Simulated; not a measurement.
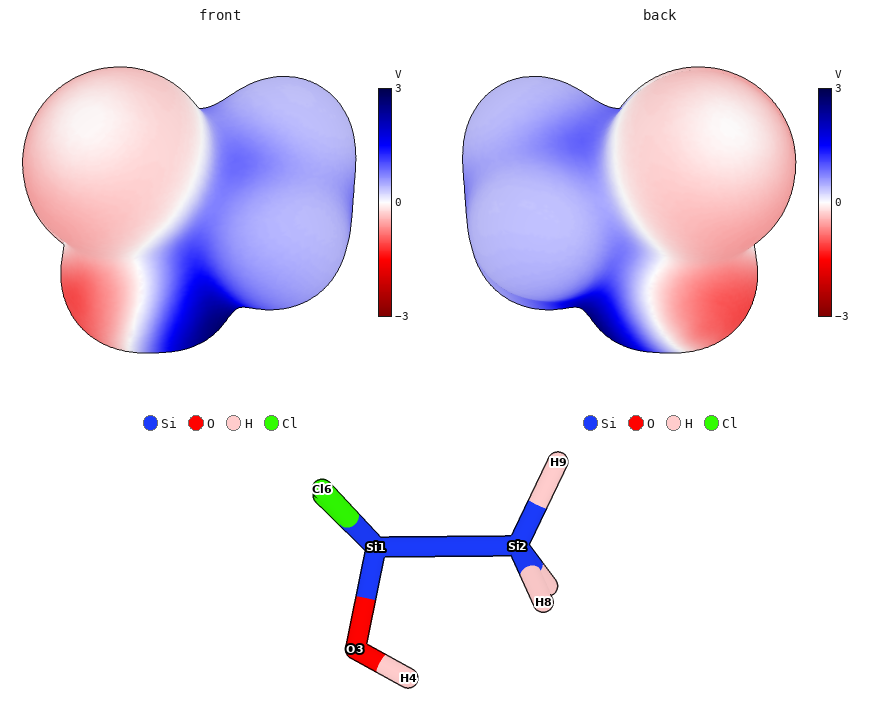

The picture shows: Cl$_{2}$H$_{4}$OSi$_{2}$. The molecular electrostatic potential painted on the density surface at 0.001 e/bohr³, seen from the front and from behind; the colour scale runs from red (negative) to blue (positive). The bare structure is drawn below in the same view.

Not at a stationary point (largest force 1.3 eV/Å).

Method: RKS r2SCAN-D4/6-31G*.

```xyz
9

Si   -0.6857   -0.7613   -0.0524
Si    0.5116    1.0698    0.4668
O     0.0921   -1.3056   -1.4095
H     0.9199   -0.8044   -1.4852
Cl   -2.6527   -0.3940   -0.5256
Cl   -0.6650   -2.2088    1.4157
H     0.3568    2.0467   -0.6496
H     1.9424    0.6385    0.4749
H     0.1807    1.7193    1.7649
```

**Where is the surface potential most negative and most positive?**

The most negative region (about −1.1 V) lies over O3, the most positive (about +2.6 V) over H4. O3 is a likely acceptor of a hydrogen bond.

Cost: the r2SCAN-D4/6-31G* relaxation behind this (9 atoms in its input) took 42 s of wall time on 2 threads of Arm Neoverse V1, with a peak memory of 0.17 GiB. The host was shared, and the program was a development build.
